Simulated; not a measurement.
# CaGeBH (built on the sites of a database entry of CaGaGeH): cost and accuracy of phonon frequencies

Which level is worth its cost for the vibrations of CaGeBH (built on the sites of a database entry of CaGaGeH)?

Main program and level: unnamed code; DFT PBEsol, scalar-relativistic, plane waves, PAW, in the first sound run; inputs show where later runs differ.

The structure was built from a prototype and need not be the compound's stable phase.

## Step 1: Starting point

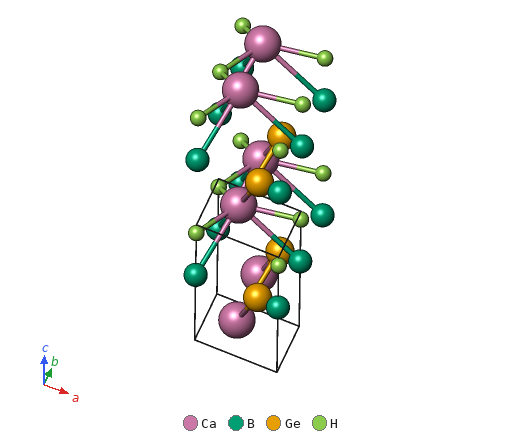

The cell as given, slightly off an axis (calcium pink, boron teal, germanium orange, hydrogen green). 1×2×2 cells are drawn. Bonds to atoms that aren't drawn are left out. Some periodic images of atoms are drawn too.

## Step 2: Coarse relaxation

A rough relaxation comes first, because large forces or stress need no tight tolerances yet.

input.yaml reads:

```yaml
crystal:
  lattice:
    - [3.99279, 0.0, 0.0]
    - [-1.9964, 3.45786, 0.0]
    - [0.0, 0.0, 4.61669]
  atoms:
    - { symbol: Ca, position: [0.3333333333, 0.6666666667, 0.0] }
    - { symbol: B, position: [0.0, 0.0, 0.5652] }
    - { symbol: Ge, position: [0.6666666667, 0.3333333333, 0.4243] }
    - { symbol: H, position: [0.0, 0.0, 0.9293] }
kpoints:
  mp_grid: { grid: [6, 6, 4] }
hamiltonian:
  xc: pbesol
scf:
  occupations: { method: gaussian, width: 0.1 }
output:
  forces: true
  stress: true
  eigenvalues: true
relax:
  adjacent_minimum: "off"
  f_tol: 0.05
  max_steps: 80
  cell: { stress_tol: 0.5 }
```

On the command line:

```
dft run input.yaml --threads 8 --pin off --max-ram 14336MiB --backend cpu --events-out ev --progress --plain --runs-dir out
```

Numbers of over 12 decimals in the logs are rounded to 6 here.

What it wrote:

```text
The last accepted step is kept in <dir> (removed where the run ends without a failure and the disk answers)
Engine: dft, aarch64-unknown-linux-gnu
Pseudopotentials: kind: paw
Pseudopotential: Ca, paw, valence charge 10, recommended cutoff 420 eV (normal), Ca.paw
Pseudopotential: B, paw, valence charge 3, recommended cutoff 420 eV (normal), B.paw
[...]
cell:  # Å, volume = 51.8926 Å³
    - [3.656380, 2.6435292597570917e-6, -2.903000024285267e-17]
    - [-1.828192, 3.166517, 1.4515018297933277e-17]
    - [-3.35661191215851e-17, 0, 4.482005]
  atoms:
    - { symbol: Ca, position: [0.333333, 0.666667, -0.018137] }
    - { symbol: B, position: [2.1812926461457598e-18, 0, 0.594631] }
    - { symbol: Ge, position: [0.666667, 0.333333, 0.462599] }
    - { symbol: H, position: [-3.675658403197791e-18, 0, 0.879706] }
[key lines of the parts left out:]
SCF converged after 4 iterations
Free energy (F): -6216.959393 eV
Fermi energy:    10.089683 eV
P = ⅓ Tr σ = 0.1866 GPa (1.866 kbar)
```

Wall time 3.8 s (8 threads of Arm Neoverse V2, shared host); peak memory 0.42 GiB.

Relaxation path:

| step | energy less that of the first step (eV) | largest force component (eV/Å) | pressure (GPa) | volume (Å³) |
| --- | --- | --- | --- | --- |
| 1 | 0.0000 | 1.6364 | -13.54 | 63.74 |
| 2 | -1.0055 | 1.1861 | -6.91 | 55.68 |
| 3 | -0.9353 | 3.7434 | 7.84 | 49.60 |
| 4 | -1.1681 | 0.7989 | -2.31 | 52.69 |
| 5 | -1.1994 | 0.4788 | -0.04 | 51.76 |
| 6 | -1.2101 | 0.0477 | 0.23 | 51.89 |
| 7* | -1.2070 | 0.0480 | 0.19 | 51.89 |

Relaxation steps marked * repeat the geometry before them on a plane-wave basis chosen anew for their cell, so energy and pressure can jump there. Relaxation step 3 was tried and not accepted.

The run keeps the 6 symmetry operations that it works with, so distortions that break them were not tested.

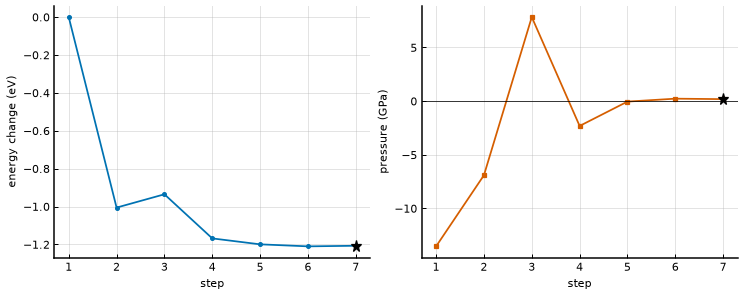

Energy and pressure along the relaxation. Stars mark steps on a basis chosen anew.

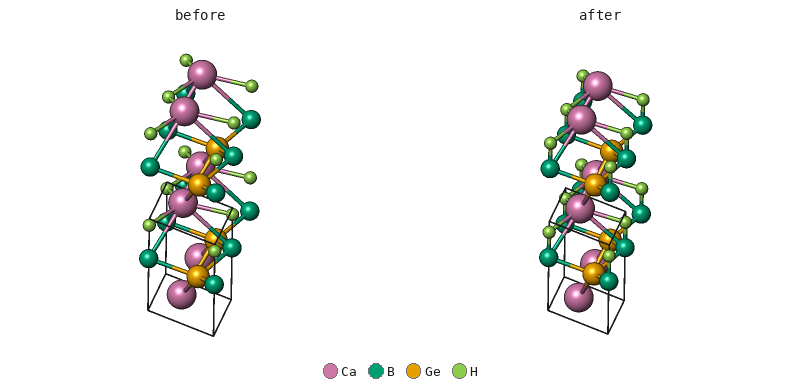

The structure before and after the relaxation, drawn at the same scale. Bonds to atoms that aren't drawn are left out.

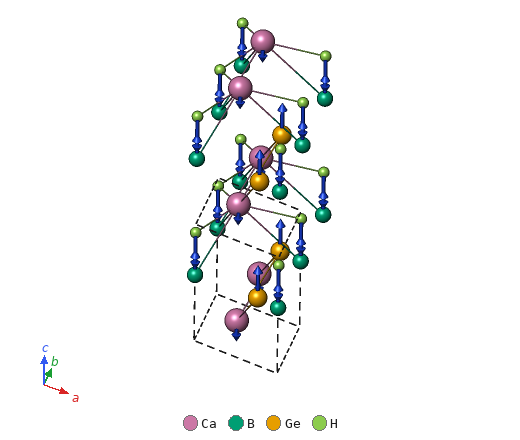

Displacements in the relaxation, exaggerated, measured against the changing cell; the longest in the cell stands for 0.22 Å. Bonds to atoms that aren't drawn are left out. 1×2×2 cells are drawn. Some periodic images of atoms are drawn too.

| conventional cell, symmetrised | before | after | change |
| --- | --- | --- | --- |
| a (Å) | 3.993 | 3.656 | -8.4 % |
| b (Å) | 3.993 | 3.656 | -8.4 % |
| c (Å) | 4.617 | 4.482 | -2.9 % |
| volume (Å³/atom) | 15.94 | 12.97 | -18.6 % |

The atoms that moved most (Å, as changes of fractional coordinates times the final cell):

| atom | dx | dy | dz | length |
| --- | --- | --- | --- | --- |
| H4 | 0.000 | 0.000 | -0.222 | 0.222 |
| Ge3 | 0.000 | 0.000 | 0.172 | 0.172 |
| B2 | 0.000 | 0.000 | 0.132 | 0.132 |
| Ca1 | 0.000 | 0.000 | -0.081 | 0.081 |

A gap read on the k-mesh alone can miss the band edges.

This step gave:

```yaml
pressure: 0.1866 GPa
volume_per_atom: 12.97 Å³
gap_on_the_k_mesh: 0.6195 eV
direct_gap_on_mesh: 1.726 eV
```

In this step the volume went from 15.94 to 12.97 Å³/atom.

## Step 3: Relaxation

Harmonic phonons are second derivatives at a point where the forces vanish, and they are wanted at zero stress, so atoms and cell are relaxed first.

input.yaml reads:

```yaml
crystal:
  lattice:
    - [3.6563803508, 2.6435e-06, 0.0]
    - [-1.8281924648, 3.1665169479, 0.0]
    - [0.0, 0.0, 4.4820048137]
  atoms:
    - { symbol: Ca, position: [0.3333333333, 0.6666666667, -0.0181365025] }
    - { symbol: B, position: [0.0, 0.0, 0.5946313662] }
    - { symbol: Ge, position: [0.6666666667, 0.3333333333, 0.462599421] }
    - { symbol: H, position: [0.0, 0.0, 0.8797057154] }
kpoints:
  mp_grid: { grid: [9, 9, 6] }
hamiltonian:
  xc: pbesol
scf:
  occupations: { method: gaussian, width: 0.02 }
output:
  forces: true
  stress: true
  eigenvalues: true
  write_density: true
  write_potential: true
  elf: true
  volumetric_format: npy
relax:
  adjacent_minimum: "off"
  f_tol: 0.005
  max_steps: 80
  cell: { stress_tol: 0.05 }
```

What it wrote:

```text
[...]
Crystal: 4 atoms, lattice volume = 51.893 Å³
Basis set: ecut = 420 eV, 999 PW (Γ), exchange–correlation on 50×50×60 points (8 copies of the dense FFT grid, shifted against one another)
Bands: 18, of which v1, the nominal top of the filled ones, is band 14 counted from 1 (13 counted from 0)
Symmetry: 6 space group operations
[...]
k-points: 62 of 486 (time reversal used)
[...]
SCF iter   1: F=—  HF=-6216.972570 eV  |F-HF|=—  |Δ(HF+E_count)|=         —  Δρ=6.34e-3  dr2=3.18e-2  ethr=1.77e-3  ⟨swp⟩=7.1  Hψ=6438  notcnv=0
[...]
SCF iter   7: F=-6216.962743 eV  HF=-6216.962743 eV  |F-HF|=8.24e-9  |Δ(HF+E_count)|=   6.73e-8  Δρ=7.55e-6  dr2=2.21e-8  ethr=3.57e-10  ⟨swp⟩=8.4  Hψ=7313  notcnv=0
SCF 1 converged in 7 iterations: F = -6216.962743 eV  dr2 = 2.21e-8
[...]
relax step   1: F+E_penalty+E_count = -6216.96274289 eV  Δ(F+E_penalty+E_count) = +0.000e0 eV  max|allowed force component| = 6.517e-2 eV/Å  Δτ_max = 0.0000 Å  P = +0.233 GPa  Ω = 51.893 Å³  (7 SCF iters, dr2 threshold 1.00e-7 eV, accepted)
Crystal: 4 atoms, lattice volume = 52.066 Å³
[...]
SCF iter   5: F=-6216.962237 eV  HF=-6216.962237 eV  |F-HF|=1.11e-8  |Δ(HF+E_count)|=   1.45e-7  Δρ=1.29e-5  dr2=5.84e-8  ethr=1.43e-9  ⟨swp⟩=9.3  Hψ=7747  notcnv=0
SCF 2 converged in 5 iterations: F = -6216.962237 eV  dr2 = 5.84e-8
relax step   2: F+E_penalty+E_count = -6216.96223721 eV  Δ(F+E_penalty+E_count) = +5.057e-4 eV  max|allowed force component| = 1.006e-1 eV/Å  Δτ_max = 0.0120 Å  P = +0.012 GPa  Ω = 52.066 Å³  energy of the carried Pulay correction = -9.203e-5 eV  (5 SCF iters, dr2 threshold 4.00e-7 eV, rejected (line search))
Crystal: 4 atoms, lattice volume = 52.068 Å³
Basis set: ecut = 420 eV, 1011 PW (Γ), exchange–correlation on 50×50×60 points (8 copies of the dense FFT grid, shifted against one another)
[...]
SCF iter   7: F=-6216.963061 eV  HF=-6216.963061 eV  |F-HF|=1.46e-11  |Δ(HF+E_count)|=  4.47e-10  Δρ=2.72e-7  dr2=2.85e-11  ethr=1.00e-12  ⟨swp⟩=4.3  Hψ=5676  notcnv=0
SCF 3 converged in 7 iterations: F = -6216.963061 eV  dr2 = 2.85e-11
relax step   3: F+E_penalty+E_count = -6216.96306124 eV  Δ(F+E_penalty+E_count) = -3.183e-4 eV  max|allowed force component| = 1.104e-2 eV/Å  Δτ_max = 0.0037 Å  P = -0.027 GPa  Ω = 52.068 Å³  energy of the carried Pulay correction = -9.326e-5 eV  (7 SCF iters, accepted)
[...]
relax step   4: F+E_penalty+E_count = -6216.96307217 eV  Δ(F+E_penalty+E_count) = -1.093e-5 eV  max|allowed force component| = 5.070e-3 eV/Å  Δτ_max = 0.0005 Å  P = +0.003 GPa  Ω = 52.063 Å³  energy of the carried Pulay correction = -9.036e-5 eV  (4 SCF iters, dr2 threshold 7.62e-9 eV, accepted)
[...]
relax step   5: F+E_penalty+E_count = -6216.96307122 eV  Δ(F+E_penalty+E_count) = +9.491e-7 eV  max|allowed force component| = 2.157e-3 eV/Å  Δτ_max = 0.0003 Å  P = -0.000 GPa  Ω = 52.067 Å³  energy of the carried Pulay correction = -9.268e-5 eV  (4 SCF iters, dr2 threshold 1.61e-9 eV, accepted)
Basis set: ecut = 420 eV, 1011 PW (Γ), exchange–correlation on 50×50×64 points (8 copies of the dense FFT grid, shifted against one another)
[...]
SCF iter   1: F=—  HF=-6216.963088 eV  |F-HF|=—  |Δ(HF+E_count)|=         —  Δρ=2.63e-4  dr2=7.41e-7  ethr=2.01e-6  ⟨swp⟩=2.5  Hψ=8845  notcnv=0
eigensolver tolerance schedule: the retry pair's looser diagonalisation over-reported the residual by 758.97 of it (diagonalisation noise at 0.97 of the residual, at the tolerance the schedule requests for it); recorded, not acted on — ethr = c·dr2/N_el stays at c = 1.0e-1
SCF iter   2: F=—  HF=-6216.963144 eV  |F-HF|=—  |Δ(HF+E_count)|=   5.60e-5  Δρ=1.32e-4  dr2=1.89e-7  ethr=2.65e-9  ⟨swp⟩=2.1  Hψ=1629  notcnv=0
[...]
SCF iter   5: F=-6216.963160 eV  HF=-6216.963160 eV  |F-HF|=0.00e0  |Δ(HF+E_count)|=  9.09e-12  Δρ=1.35e-7  dr2=8.29e-12  ethr=1.00e-12  ⟨swp⟩=5.7  Hψ=4396  notcnv=0
SCF 6 converged in 5 iterations: F = -6216.963160 eV  dr2 = 8.29e-12
relax step   6: F+E_penalty+E_count = -6216.96316003 eV  Δ(F+E_penalty+E_count) = -8.881e-5 eV  max|allowed force component| = 2.126e-3 eV/Å  Δτ_max = 0.0000 Å  P = +0.001 GPa  Ω = 52.067 Å³  stress off target by 1.45e-2 GPa  SCF on the basis re-selected at this cell (its energy is not comparable with the rows above)  (5 SCF iters)
basis re-selected at this cell: Δ(F+E_penalty+E_count) = -8.881e-5 eV, ΔP = +0.001 GPa vs the last step (what re-selecting the basis moved, of the pressure what is left beyond the Pulay correction that the steps carried, after the strain that the cell walked since its last selection, with what the two solves' SCF thresholds leave and, on support functions, any second-order correction that the steps lacked; it is no measure of the basis error at this ecutwfc). The dense FFT grid was sized anew with the basis: this SCF ran on 25×25×32 points, the steps before it on 25×25×30, so part of this shift can come from that change (see relax.cell in the input reference). [rest of the remark cut]
SCF converged after 5 iterations
Free energy (F): -6216.963160 eV
[...]
Internal energy: -6216.963160 eV  (E = F + TS)
E sigma→0 (E₀):  -6216.963160 eV
Fermi energy:    10.084140 eV
[...]
--- Forces (eV/Å), atoms counted from 1 ---
  atom   1  Ca     0.00000000    -0.00000000    -0.00107441
  atom   2  B      0.00000000    -0.00000000     0.00212560
  atom   3  Ge    -0.00000000     0.00000000    -0.00076298
  atom   4  H     -0.00000000     0.00000000    -0.00029022
  max |Σ_I F_I| component: 2.01e-6 eV/Å
--- Stress (GPa, compression-positive) ---
        0.008643      -0.000000      -0.000000
       -0.000000       0.008643       0.000000
       -0.000000       0.000000      -0.014471
  P = ⅓ Tr σ = 0.0009 GPa (0.009 kbar)
--- Band table (eV; the first three rows and the last of 62) ---
  k-point 0: bands = [... 10 lower, 3.3107, 7.7655, 8.7393, 8.7393, 11.7293, 13.4260, 13.4260, 13.7919]
  k-point 1: bands = [... 10 lower, 2.8683, 8.2598, 8.8392, 8.8392, 11.8464, 12.8407, 12.8407, 13.6070]
  k-point 2: bands = [... 10 lower, 2.0712, 9.0728, 9.0728, 9.2053, 12.0737, 12.1519, 12.1519, 13.0412]
  k-point 61: bands = [... 10 lower, 1.3441, 4.7528, 5.5037, 7.7916, 12.3491, 13.6254, 14.0454, 14.5628]
--- Relaxed structure (5 steps of the walk, 4 accepted, 1 SCFs on fresh bases) ---
[...]
cell:  # Å, volume = 52.0671 Å³
    - [3.657058, 2.6440256675247137e-6, 1.148919832554894e-18]
    - [-1.828531, 3.167104, -9.52688961520417e-19]
    - [1.4083506477140353e-18, -5.353580913973719e-19, 4.495405]
  atoms:
    - { symbol: Ca, position: [0.333333, 0.666667, -0.017420] }
    - { symbol: B, position: [0, 0, 0.595144] }
    - { symbol: Ge, position: [0.666667, 0.333333, 0.461898] }
    - { symbol: H, position: [0, 0, 0.879177] }
```

The job ended after 5.2 s (8 threads; peak memory 0.48 GiB).

Step by step:

| step | energy less that of the first step (eV) | largest force component (eV/Å) | pressure (GPa) | volume (Å³) |
| --- | --- | --- | --- | --- |
| 1 | 0.0000 | 0.0652 | 0.23 | 51.89 |
| 2 | 0.0005 | 0.1006 | 0.01 | 52.07 |
| 3 | -0.0003 | 0.0110 | -0.03 | 52.07 |
| 4 | -0.0003 | 0.0051 | 0.00 | 52.06 |
| 5 | -0.0003 | 0.0022 | 0.00 | 52.07 |
| 6* | -0.0004 | 0.0021 | 0.00 | 52.07 |

Relaxation steps marked * repeat the geometry before them on a plane-wave basis chosen anew for their cell, so energy and pressure can jump there. Relaxation step 2 was tried and not accepted.

The run keeps the 6 symmetry operations that it works with, so distortions that break them were not tested.

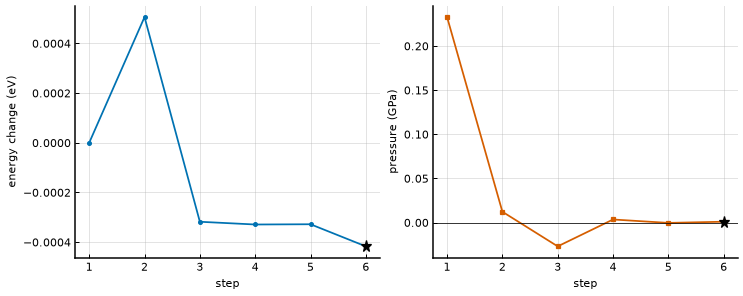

Energy and pressure along the relaxation. Stars mark steps on a basis chosen anew.

| conventional cell, symmetrised | before | after | change |
| --- | --- | --- | --- |
| a (Å) | 3.656 | 3.657 | +0.0 % |
| b (Å) | 3.656 | 3.657 | +0.0 % |
| c (Å) | 4.482 | 4.495 | +0.3 % |
| volume (Å³/atom) | 12.97 | 13.02 | +0.3 % |

Final coordinates:

```xyz
4
Lattice="3.6571 0.0000 0.0000 -1.8285 3.1671 0.0000 0.0000 0.0000 4.4954" Properties=species:S:1:pos:R:3 pbc="T T T"
Ca    0.0000    2.1114   -0.0783
B     0.0000    0.0000    2.6754
Ge    1.8285    1.0557    2.0764
H     0.0000    0.0000    3.9523
```

Numbers from this step:

```yaml
pressure: 9.38e-4 GPa
gap_on_the_k_mesh: 0.7045 eV
volume_per_atom: 13.02 Å³
direct_gap_on_mesh: 1.829 eV
```

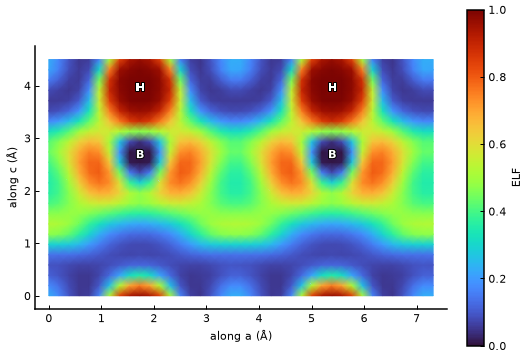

ELF in the ac plane at fractional y = 0.000, with atoms of B and H within 0.2 Å of it. It is the smooth field of the valence electrons, not physical close to the nuclei. The map starts off the cell's origin, so that atoms lie inside it.

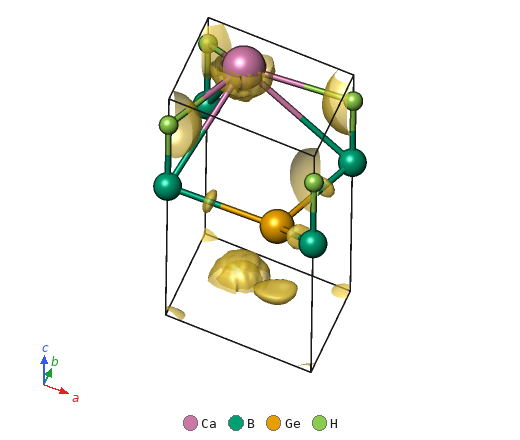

Surface of ELF = 0.85.

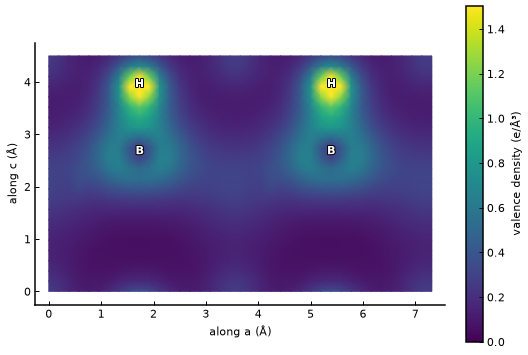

Valence density in the ac plane at fractional y = 0.000, with atoms of B and H within 0.2 Å of it. It is the smooth field of the valence electrons, not physical close to the nuclei. The map starts off the cell's origin, so that atoms lie inside it.

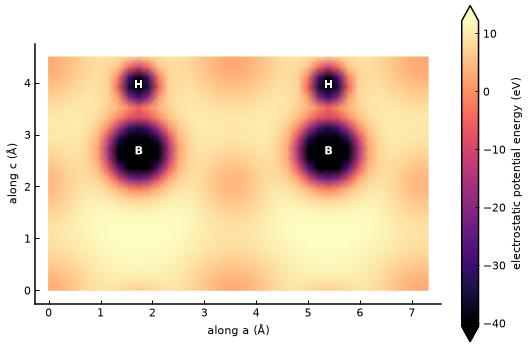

Electrostatic potential energy in the ac plane at fractional y = 0.000, with atoms of B and H within 0.2 Å of it. With pseudopotentials it is smooth inside the atoms' cores, unlike the true potential. The map starts off the cell's origin, so that atoms lie inside it.

In this step the volume went from 12.97 to 13.02 Å³/atom.

## Step 4: Relaxing to small forces for the phonons

Phonons need a cell at rest on their own settings, so the relaxation is repeated with tight tolerances on forces and stress, using the mesh and the filling of the phonon run that follows.

input.yaml reads:

```yaml
crystal:
  lattice:
    - [3.6570580358, 2.644e-06, 0.0]
    - [-1.8285313077, 3.1671038401, 0.0]
    - [0.0, 0.0, 4.4954048533]
  atoms:
    - { symbol: Ca, position: [0.3333333333, 0.6666666667, -0.0174200087] }
    - { symbol: B, position: [0.0, 0.0, 0.5951440564] }
    - { symbol: Ge, position: [0.6666666667, 0.3333333333, 0.4618984769] }
    - { symbol: H, position: [0.0, 0.0, 0.8791774755] }
kpoints:
  mp_grid: { grid: [9, 9, 8] }
hamiltonian:
  xc: pbesol
scf:
  occupations: { method: fixed }
output:
  forces: true
  stress: true
  eigenvalues: true
relax:
  adjacent_minimum: "off"
  f_tol: 0.001
  max_steps: 60
  cell: { stress_tol: 0.01 }
```

What it wrote:

```text
[...]
Crystal: 4 atoms, lattice volume = 52.067 Å³
Basis set: ecut = 420 eV, 1011 PW (Γ), exchange–correlation on 50×50×64 points (8 copies of the dense FFT grid, shifted against one another)
Bands: 18, of which v1, the nominal top of the filled ones, is band 14 counted from 1 (13 counted from 0)
Symmetry: 6 space group operations
[...]
k-points: 81 of 648 (time reversal used)
[...]
--- Relaxed structure (2 steps of the walk, 2 accepted, 1 SCFs on fresh bases) ---
[...]
cell:  # Å, volume = 52.0661 Å³
    - [3.657050, 2.644010905931316e-6, 0]
    - [-1.828527, 3.167097, 0]
    - [0, 0, 4.495340]
  atoms:
    - { symbol: Ca, position: [0.333333, 0.666667, -0.017501] }
    - { symbol: B, position: [0, 0, 0.595190] }
    - { symbol: Ge, position: [0.666667, 0.333333, 0.461887] }
    - { symbol: H, position: [0, 0, 0.879223] }
[key lines of the parts left out:]
SCF converged after 4 iterations
Free energy (F): -6216.963198 eV
Fermi energy:    9.731676 eV
P = ⅓ Tr σ = 0.0036 GPa (0.036 kbar)
```

Wall time 3.1 s (8 threads); peak memory 0.49 GiB; 21 s of CPU time.

Little changed from the start: no atom moved by 0.005 Å and no cell edge by 0.1 %.

This step gave:

| Quantity | Value |
| --- | --- |
| pressure | 0.003627 GPa |
| gap on the k-mesh | 0.7061 eV |
| direct gap on mesh | 1.831 eV |

The largest force component left is 0.77 meV/Å and the pressure is 0.004 GPa, within the tolerances set. The cell now holds 13.02 Å³/atom.

[end of part 1 of 4]

[Logs are printed without paths, hosts, clocks, repeated set-up lines and the standing remarks that a program may print on its own settings, such as how far it seeks lower states.]

[Hosts, paths, dates, database ids (printed as entryN), source tags and the programs' standing remarks are cut or masked in the printed files.]
